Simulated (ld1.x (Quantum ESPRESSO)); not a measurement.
# Ga: generating and testing an ultrasoft potential

Aim: build the potential from the settings below, then test how well it stands in for the atom: other configurations, scattering, ghost states and the plane-wave cutoff that it needs.

Program: ld1.x (Quantum ESPRESSO) 7.5. Reference atom: PBE, scalar-relativistic, spherical and spin-unpolarised. All values are calculated.

## 1. The atom and the settings

The settings as typed:

| Quantity | Value |
| --- | --- |
| element | gallium (Ga, Z = 31) |
| type | ultrasoft |
| frozen core | [Ar] 3d10 |
| valence charge | 3 |
| reference configuration | 4s2 4p1 |
| partial waves | 4s (bound): rcut 1.45, rcutus 2.00 bohr; 4s channel at 0.65 Ry: rcut 1.45, rcutus 2.00 bohr; 4p (bound): rcut 2.40, rcutus 3.84 bohr; 4p channel at 0.5 Ry: rcut 2.40, rcutus 3.84 bohr |
| local potential | all-electron potential smoothed inside 2.00 bohr (lloc = -1) |
| core correction | Bessel-smoothed model core inside 2.05 bohr |
| augmentation charge | built from norm-conserving waves at rcut, not smoothed further |

An earlier all-electron run gives the scale for the radii.

All-electron outer shells of the reference configuration (PBE, scalar-relativistic, ld1.x):

```csv
shell,level (eV),outermost node (bohr),outermost maximum (bohr)
3p,-98.86,0.24,0.56
3d,-19.15,–,0.53
4s,-8.95,0.81,1.90
4p,-2.58,0.87,2.53
```

## 2. Generating the potential

File Ga.in:

```
 &input
   title='Ga', zed=31., rel=1, dft='PBE', iswitch=3,
   config='[Ar] 3d10 4s2 4p1',
   nld=2, rlderiv=4.15, eminld=-3.0, emaxld=5.0, deld=0.02
 /
 &inputp
   pseudotype=3, tm=.true., lloc=-1, rcloc=2.00,
   nlcc=.true., new_core_ps=.true., rcore=2.05,
   file_pseudopw='Ga.UPF', file_wfcaegen='ae.wfc', file_wfcncgen='nc.wfc', file_beta='beta', file_chi='chi', file_wfcusgen='us.wfc'
 /
4
4S  1  0   2.00   0.00  1.45  2.00  0.0
4S  1  0   0.00   0.65  1.45  2.00  0.0
4P  2  1   1.00   0.00  2.40  3.84  0.0
4P  2  1   0.00   0.50  2.40  3.84  0.0
 &test
   configts(1)='4s2 4p1'
 /
```

Run with:

```sh
$ ld1.x < Ga.in > Ga.out
```

The output, Ga.out (without the banner and most projector matrices):

```text
     Program LD1 v.7.5
     --------------------------- All-electron run ----------------------------

     Ga
     scalar relativistic calculation

     atomic number is 31.00
     dft =PBE   lsd =0 sic =0 latt =0  beta=0.20 tr2=1.0E-14
     Exchange-correlation= PBE
                           (   1   4   3   4   0   0   0)
     mesh =1205 r(mesh) = 101.09016 a.u. xmin = -7.00 dx = 0.01250
     1 Ry =  13.60569312 eV, c = 137.03599908

     n l     nl                  e(Ry)          e(Ha)          e(eV)
     1 0     1S 1( 2.00)      -751.8885      -375.9443    -10229.9645
     2 0     2S 1( 2.00)       -92.7792       -46.3896     -1262.3250
     2 1     2P 1( 6.00)       -80.7630       -40.3815     -1098.8366
     3 0     3S 1( 2.00)       -10.8870        -5.4435      -148.1258
     3 1     3P 1( 6.00)        -7.2660        -3.6330       -98.8592
     3 2     3D 1(10.00)        -1.4078        -0.7039       -19.1544
     4 0     4S 1( 2.00)        -0.6577        -0.3288        -8.9483
     4 1     4P 1( 1.00)        -0.1896        -0.0948        -2.5791

     final scf error:  1.8E-15 reached in  28 iterations

     Etot =   -3887.879138 Ry,   -1943.939569 Ha,  -52897.290452 eV

     Ekin =    3953.977613 Ry,    1976.988806 Ha,   53796.606017 eV
     Encl =   -9369.232565 Ry,   -4684.616282 Ha, -127474.903073 eV
     Eh   =    1678.315257 Ry,     839.157629 Ha,   22834.642352 eV
     Exc  =    -150.939443 Ry,     -75.469722 Ha,   -2053.635748 eV

     normalization and overlap integrals

     s(1S/1S) =  1.000000  <r> =   0.0486  <r2> =    0.0032  r(max) =   0.0319
     s(2S/2S) =  1.000000  <r> =   0.2178  <r2> =    0.0560  r(max) =   0.1833
     s(2P/2P) =  1.000000  <r> =   0.1907  <r2> =    0.0446  r(max) =   0.1464
     s(3S/3S) =  1.000000  <r> =   0.6518  <r2> =    0.4906  r(max) =   0.5647
     s(3P/3P) =  1.000000  <r> =   0.6791  <r2> =    0.5442  r(max) =   0.5647
     s(3D/3D) =  1.000000  <r> =   0.8106  <r2> =    0.8629  r(max) =   0.5305
     s(4S/4S) =  1.000000  <r> =   2.3423  <r2> =    6.3902  r(max) =   1.8984
     s(4P/4P) =  1.000000  <r> =   3.4262  <r2> =   14.2371  r(max) =   2.5307

     ------------------------ End of All-electron run ------------------------

     --------------------- Generating US pseudopotential ---------------------

      Generating local potential from pseudized AE potential:
      Matching radius rcloc =   2.0000

      Local pseudo, rcloc= 1.996 Estimated cut-off energy=     6.10 Ry

      Computing core charge for nlcc:

       r > 2.07 : true rho core
      Core charge pseudized with two Bessel functions
      Integrated core pseudo-charge :   3.02

      Wfc   4S  rcut= 1.442  Using Troullier-Martins method
      Wfc-us  4S rcutus= 1.996  Estimated cut-off energy=    11.33 Ry

      Wfc   4S  rcut= 1.442  Using Troullier-Martins method
      Wfc-us  4S rcutus= 1.996  Estimated cut-off energy=    13.93 Ry

      Wfc   4P  rcut= 2.377  Using Troullier-Martins method
      Wfc-us  4P rcutus= 3.823  Estimated cut-off energy=     5.39 Ry

      Wfc   4P  rcut= 2.377  Using Troullier-Martins method
      Wfc-us  4P rcutus= 3.823  Estimated cut-off energy=    10.15 Ry

     ------------------- End of pseudopotential generation -------------------

     [... the all-electron block is printed once more ...]


     Computing logarithmic derivative in   4.14657
     Computing logarithmic derivative in   4.14657
     Computing the partial wave expansion
     R is outside the sphere for l=    0 j= 0.00
     R is outside the sphere for l=    0 j= 0.00
     R is outside the sphere for l=    1 j= 0.00
     R is outside the sphere for l=    1 j= 0.00

     ---------------------- Testing the pseudopotential ----------------------

     Ga
     scalar relativistic calculation

     atomic number is 31.00   valence charge is  3.00
     dft =PBE   lsd =0 sic =0 latt =0  beta=0.20 tr2=1.0E-14
     mesh =1205 r(mesh) = 101.09016 xmin = -7.00 dx = 0.01250

     n l     nl             e AE (Ry)        e PS (Ry)    De AE-PS (Ry)
     1 0     4S   1( 2.00)       -0.65769       -0.65769        0.00000
     2 1     4P   1( 1.00)       -0.18956       -0.18956        0.00000

     eps = 3.4E-16  iter =  3

     Etot =   -3887.879138 Ry,   -1943.939569 Ha,  -52897.290452 eV
     Etotps =    -6.916211 Ry,      -3.458105 Ha,     -94.099838 eV

     Ekin =       1.386810 Ry,       0.693405 Ha,      18.868510 eV
     Encl =      -8.042548 Ry,      -4.021274 Ha,    -109.424441 eV
     Ehrt =       3.051804 Ry,       1.525902 Ha,      41.521914 eV
     Ecxc =      -4.274623 Ry,      -2.137311 Ha,     -58.159203 eV
     (Ecc =      -2.605809 Ry,      -1.302904 Ha,     -35.453835 eV)
     Epseu=       0.962346 Ry,       0.481173 Ha,      13.093381 eV

     ---------------------- End of pseudopotential test ----------------------
```

Run time: 1 s. Hardware: 1 thread of Neoverse-V2, shared host. This counts the later configuration tests of the new file too.

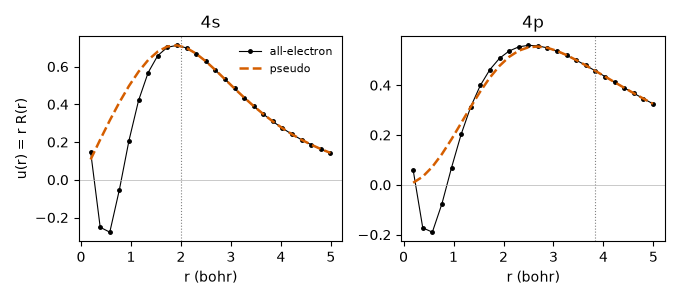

Bound waves of the atom and their pseudo partners (4s, 4p), with the matching radii dotted. The curves join 26 sampled radii, too few to resolve the innermost nodes.

## 3. Transferability test

File Ga.test.in:

```
 &input
   title='Ga', zed=31., rel=1, dft='PBE', iswitch=2,
   config='[Ar] 3d10 4s2 4p1'
 /
 &test
   file_pseudo='Ga.UPF', nconf=8,
   configts(1)='4s2 4p1',
   configts(2)='4s2 4p0',
   configts(3)='4s1 4p0',
   configts(4)='4s2 4p0.5',
   configts(5)='4s1 4p1',
   configts(6)='4s1 4p2',
   configts(7)='4s0 4p3',
   configts(8)='4s2 4p1.3'
 /
```

Run with:

```sh
$ ld1.x < Ga.test.in > Ga.test.out
```

Ga.test.out, the pseudopotential blocks:

```text
     ---------------------- Testing the pseudopotential ----------------------

     Ga
     scalar relativistic calculation

     atomic number is 31.00   valence charge is  3.00
     dft =PBE   lsd =0 sic =0 latt =0  beta=0.20 tr2=1.0E-14
     mesh =1205 r(mesh) = 101.09016 xmin = -7.00 dx = 0.01250

     n l     nl             e AE (Ry)        e PS (Ry)    De AE-PS (Ry)
     1 0     4S   1( 2.00)       -0.65769       -0.65769        0.00000
     2 1     4P   1( 1.00)       -0.18956       -0.18956        0.00000

     eps = 3.4E-16  iter =  3

     Etot =   -3887.879138 Ry,   -1943.939569 Ha,  -52897.290452 eV
     Etotps =    -6.916211 Ry,      -3.458105 Ha,     -94.099838 eV

     Ekin =       1.386810 Ry,       0.693405 Ha,      18.868510 eV
     Encl =      -8.042548 Ry,      -4.021274 Ha,    -109.424441 eV
     Ehrt =       3.051804 Ry,       1.525902 Ha,      41.521914 eV
     Ecxc =      -4.274623 Ry,      -2.137311 Ha,     -58.159203 eV
     (Ecc =      -2.605809 Ry,      -1.302904 Ha,     -35.453835 eV)
     Epseu=       0.962346 Ry,       0.481173 Ha,      13.093381 eV

     ---------------------- End of pseudopotential test ----------------------

     ---------------------- Testing the pseudopotential ----------------------

     Ga
     scalar relativistic calculation

     atomic number is 31.00   valence charge is  3.00
     dft =PBE   lsd =0 sic =0 latt =0  beta=0.20 tr2=1.0E-14
     mesh =1205 r(mesh) = 101.09016 xmin = -7.00 dx = 0.01250

     n l     nl             e AE (Ry)        e PS (Ry)    De AE-PS (Ry)
     1 0     4S   1( 2.00)       -1.20034       -1.20433        0.00399
     2 1     4P   1( 0.00)       -0.66647       -0.66902        0.00255

     eps = 8.7E-16  iter =  6

     Etot =   -3887.461073 Ry,   -1943.730537 Ha,  -52891.602393 eV
     Etotps =    -6.497273 Ry,      -3.248637 Ha,     -88.399904 eV
     dEtot_ae =       0.418065 Ry
     dEtot_ps =       0.418937 Ry,   Delta E=      -0.000873 Ry

     Ekin =       1.027862 Ry,       0.513931 Ha,      13.984780 eV
     Encl =      -6.164278 Ry,      -3.082139 Ha,     -83.869271 eV
     Ehrt =       1.627850 Ry,       0.813925 Ha,      22.148032 eV
     Ecxc =      -3.893695 Ry,      -1.946847 Ha,     -52.976416 eV
     (Ecc =      -2.605809 Ry,      -1.302904 Ha,     -35.453835 eV)
     Epseu=       0.904987 Ry,       0.452493 Ha,      12.312971 eV

     ---------------------- End of pseudopotential test ----------------------

     ---------------------- Testing the pseudopotential ----------------------

     Ga
     scalar relativistic calculation

     atomic number is 31.00   valence charge is  3.00
     dft =PBE   lsd =0 sic =0 latt =0  beta=0.20 tr2=1.0E-14
     mesh =1205 r(mesh) = 101.09016 xmin = -7.00 dx = 0.01250

     n l     nl             e AE (Ry)        e PS (Ry)    De AE-PS (Ry)
     1 0     4S   1( 1.00)       -1.91606       -1.93590        0.01984  !
     2 1     4P   1( 0.00)       -1.30377       -1.31927        0.01550  !

     eps = 6.7E-15  iter =  6

     Etot =   -3885.908206 Ry,   -1942.954103 Ha,  -52870.474558 eV
     Etotps =    -4.932857 Ry,      -2.466429 Ha,     -67.114943 eV
     dEtot_ae =       1.970932 Ry
     dEtot_ps =       1.983353 Ry,   Delta E=      -0.012421 Ry

     Ekin =       0.618225 Ry,       0.309112 Ha,       8.411373 eV
     Encl =      -3.256275 Ry,      -1.628138 Ha,     -44.303885 eV
     Ehrt =       0.434915 Ry,       0.217457 Ha,       5.917316 eV
     Ecxc =      -3.262714 Ry,      -1.631357 Ha,     -44.391485 eV
     (Ecc =      -2.605809 Ry,      -1.302904 Ha,     -35.453835 eV)
     Epseu=       0.532993 Ry,       0.266496 Ha,       7.251737 eV

     ---------------------- End of pseudopotential test ----------------------

     ---------------------- Testing the pseudopotential ----------------------

     Ga
     scalar relativistic calculation

     atomic number is 31.00   valence charge is  3.00
     dft =PBE   lsd =0 sic =0 latt =0  beta=0.20 tr2=1.0E-14
     mesh =1205 r(mesh) = 101.09016 xmin = -7.00 dx = 0.01250

     n l     nl             e AE (Ry)        e PS (Ry)    De AE-PS (Ry)
     1 0     4S   1( 2.00)       -0.91338       -0.91451        0.00113
     2 1     4P   1( 0.50)       -0.41320       -0.41380        0.00060

     eps = 2.0E-15  iter =  7

     Etot =   -3887.729917 Ry,   -1943.864958 Ha,  -52895.260192 eV
     Etotps =    -6.766862 Ry,      -3.383431 Ha,     -92.067853 eV
     dEtot_ae =       0.149221 Ry
     dEtot_ps =       0.149348 Ry,   Delta E=      -0.000127 Ry

     Ekin =       1.255570 Ry,       0.627785 Ha,      17.082905 eV
     Encl =      -7.180387 Ry,      -3.590193 Ha,     -97.694142 eV
     Ehrt =       2.322244 Ry,       1.161122 Ha,      31.595743 eV
     Ecxc =      -4.100003 Ry,      -2.050002 Ha,     -55.783384 eV
     (Ecc =      -2.605809 Ry,      -1.302904 Ha,     -35.453835 eV)
     Epseu=       0.935713 Ry,       0.467857 Ha,      12.731025 eV

     ---------------------- End of pseudopotential test ----------------------

     ---------------------- Testing the pseudopotential ----------------------

     Ga
     scalar relativistic calculation

     atomic number is 31.00   valence charge is  3.00
     dft =PBE   lsd =0 sic =0 latt =0  beta=0.20 tr2=1.0E-14
     mesh =1205 r(mesh) = 101.09016 xmin = -7.00 dx = 0.01250

     n l     nl             e AE (Ry)        e PS (Ry)    De AE-PS (Ry)
     1 0     4S   1( 1.00)       -1.28054       -1.28785        0.00731  !
     2 1     4P   1( 1.00)       -0.73071       -0.73503        0.00432

     eps = 3.5E-15  iter =  7

     Etot =   -3886.919219 Ry,   -1943.459609 Ha,  -52884.230082 eV
     Etotps =    -5.953091 Ry,      -2.976546 Ha,     -80.995931 eV
     dEtot_ae =       0.959920 Ry
     dEtot_ps =       0.963119 Ry,   Delta E=      -0.003200 Ry

     Ekin =       1.329228 Ry,       0.664614 Ha,      18.085067 eV
     Encl =      -5.641876 Ry,      -2.820938 Ha,     -76.761628 eV
     Ehrt =       1.460842 Ry,       0.730421 Ha,      19.875770 eV
     Ecxc =      -3.739234 Ry,      -1.869617 Ha,     -50.874876 eV
     (Ecc =      -2.605809 Ry,      -1.302904 Ha,     -35.453835 eV)
     Epseu=       0.637949 Ry,       0.318974 Ha,       8.679736 eV

     ---------------------- End of pseudopotential test ----------------------

     ---------------------- Testing the pseudopotential ----------------------

     Ga
     scalar relativistic calculation

     atomic number is 31.00   valence charge is  3.00
     dft =PBE   lsd =0 sic =0 latt =0  beta=0.20 tr2=1.0E-14
     mesh =1205 r(mesh) = 101.09016 xmin = -7.00 dx = 0.01250

     n l     nl             e AE (Ry)        e PS (Ry)    De AE-PS (Ry)
     1 0     4S   1( 1.00)       -0.73819       -0.74077        0.00259
     2 1     4P   1( 2.00)       -0.24611       -0.24668        0.00057

     eps = 6.2E-15  iter = 10

     Etot =   -3887.398627 Ry,   -1943.699314 Ha,  -52890.752772 eV
     Etotps =    -6.434591 Ry,      -3.217295 Ha,     -87.547067 eV
     dEtot_ae =       0.480511 Ry
     dEtot_ps =       0.481620 Ry,   Delta E=      -0.001109 Ry

     Ekin =       1.612937 Ry,       0.806468 Ha,      21.945126 eV
     Encl =      -7.511989 Ry,      -3.755995 Ha,    -102.205819 eV
     Ehrt =       2.834721 Ry,       1.417361 Ha,      38.568349 eV
     Ecxc =      -4.128371 Ry,      -2.064186 Ha,     -56.169350 eV
     (Ecc =      -2.605809 Ry,      -1.302904 Ha,     -35.453835 eV)
     Epseu=       0.758111 Ry,       0.379056 Ha,      10.314629 eV

     ---------------------- End of pseudopotential test ----------------------

     ---------------------- Testing the pseudopotential ----------------------

     Ga
     scalar relativistic calculation

     atomic number is 31.00   valence charge is  3.00
     dft =PBE   lsd =0 sic =0 latt =0  beta=0.20 tr2=1.0E-14
     mesh =1205 r(mesh) = 101.09016 xmin = -7.00 dx = 0.01250

     n l     nl             e AE (Ry)        e PS (Ry)    De AE-PS (Ry)
     1 0     4S   1( 0.00)       -0.80735       -0.81168        0.00432
     2 1     4P   1( 3.00)       -0.29537       -0.29635        0.00098

     eps = 1.2E-15  iter = 16

     Etot =   -3886.896388 Ry,   -1943.448194 Ha,  -52883.919461 eV
     Etotps =    -5.929561 Ry,      -2.964781 Ha,     -80.675793 eV
     dEtot_ae =       0.982750 Ry
     dEtot_ps =       0.986649 Ry,   Delta E=      -0.003899 Ry

     Ekin =       1.918658 Ry,       0.959329 Ha,      26.104672 eV
     Encl =      -7.027792 Ry,      -3.513896 Ha,     -95.617978 eV
     Ehrt =       2.678224 Ry,       1.339112 Ha,      36.439088 eV
     Ecxc =      -4.005559 Ry,      -2.002780 Ha,     -54.498412 eV
     (Ecc =      -2.605809 Ry,      -1.302904 Ha,     -35.453835 eV)
     Epseu=       0.506908 Ry,       0.253454 Ha,       6.896837 eV

     ---------------------- End of pseudopotential test ----------------------

     ---------------------- Testing the pseudopotential ----------------------

     Ga
     scalar relativistic calculation

     atomic number is 31.00   valence charge is  3.00
     dft =PBE   lsd =0 sic =0 latt =0  beta=0.20 tr2=1.0E-14
     mesh =1205 r(mesh) = 101.09016 xmin = -7.00 dx = 0.01250

     n l     nl             e AE (Ry)        e PS (Ry)    De AE-PS (Ry)
     1 0     4S   1( 2.00)       -0.52577       -0.52560       -0.00016
     2 1     4P   1( 1.30)       -0.07511       -0.07507       -0.00004

     eps = 6.7E-15  iter =  7

     Etot =   -3887.918382 Ry,   -1943.959191 Ha,  -52897.824395 eV
     Etotps =    -6.955448 Ry,      -3.477724 Ha,     -94.633692 eV
     dEtot_ae =      -0.039244 Ry
     dEtot_ps =      -0.039238 Ry,   Delta E=      -0.000006 Ry

     Ekin =       1.426713 Ry,       0.713357 Ha,      19.411421 eV
     Encl =      -8.467884 Ry,      -4.233942 Ha,    -115.211433 eV
     Ehrt =       3.472392 Ry,       1.736196 Ha,      47.244293 eV
     Ecxc =      -4.358224 Ry,      -2.179112 Ha,     -59.296660 eV
     (Ecc =      -2.605809 Ry,      -1.302904 Ha,     -35.453835 eV)
     Epseu=       0.971556 Ry,       0.485778 Ha,      13.218687 eV

     ---------------------- End of pseudopotential test ----------------------
```

The tests as a table, with energies relative to 4s2 4p1.

```tsv
valence configuration	charge	ΔE all-electron (eV)	error AE − PS (meV)
4s2 4p0	+1	5.688	-12
4s1 4p0	+2	26.816	-169
4s2 4p0.5	+0.5	2.030	-1.7
4s1 4p1	+1	13.060	-44
4s1 4p2	0	6.538	-15
4s0 4p3	0	13.371	-53
4s2 4p1.3	-0.3	-0.534	-0.1
```

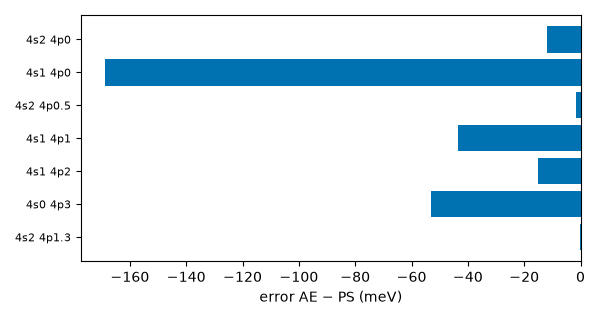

Error of the potential in each test configuration.

## 4. Does it scatter like the atom?

Taken from the files of the generation run. The phase is arctan(r·u′/u) with u = r·R, unwrapped, with energies in Ry. A pole is an energy at which the radial function vanishes at the test radius. The pseudo phase is shifted by a multiple of π to meet the all-electron one at the reference energy. Levels narrower than the energy grid can be missing from the poles. Left out: p, where the overlap operator is not positive , so their phases aren't trusted. The last column is the largest difference on the grid between −1 and +1 Ry.

| channel | radius (bohr) | reference (Ry) | poles AE | poles PS | window around the reference with phases within 0.05 rad (Ry) | largest difference near zero (rad) |
| --- | --- | --- | --- | --- | --- | --- |
| s | 4.15 | -0.66 | -0.55, 1.91 | -0.55, 1.91 | the whole range | 0.000 |

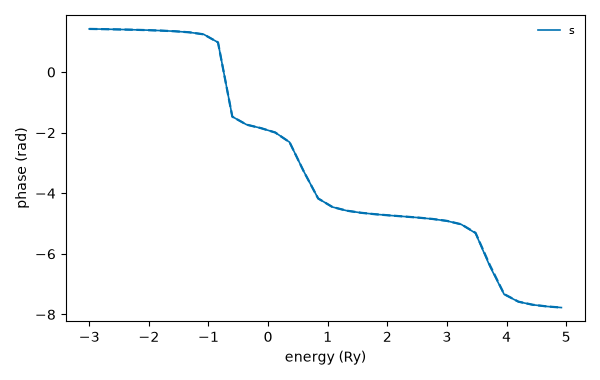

All-electron (solid) and pseudo (dashed) phases against energy.

## 5. Plane-wave convergence, by spherical Bessel functions

A separate test, outside the generator: the pseudo-atom's Hamiltonian at the reference potential is diagonalised in spherical Bessel functions j_l(qr) that vanish at 20 bohr, with q² up to the cutoff.

No cutoffs are read. The overlap operator is not positive in p (lowest eigenvalue -0.068), so the test is not defined there. The ghost test is not conclusive.

## 6. Outcome

```
                                                quantity                  value
                                                 cutoffs         not determined
                                            bound ghosts         not determined
                            largest test error (AE − PS)  -169 meV, for 4s1 4p0
largest phase difference near zero energy, channels read              0.000 rad
         lowest eigenvalue of the overlap (Bessel basis)             -0.068 (p)
```

The overlap operator is not positive definite in p, so a plane-wave run would break down once the basis is large enough. The worst unpolarised test, 4s1 4p0, is off by 169 meV on 26.8 eV; by total energies transferability rates as poor. No cutoffs are read. Ghosts could not be judged. Near zero energy the phases of the channels with partial waves that could be evaluated agree within 0.001 rad. These are tests on the free atom; a crystal test is still owed.
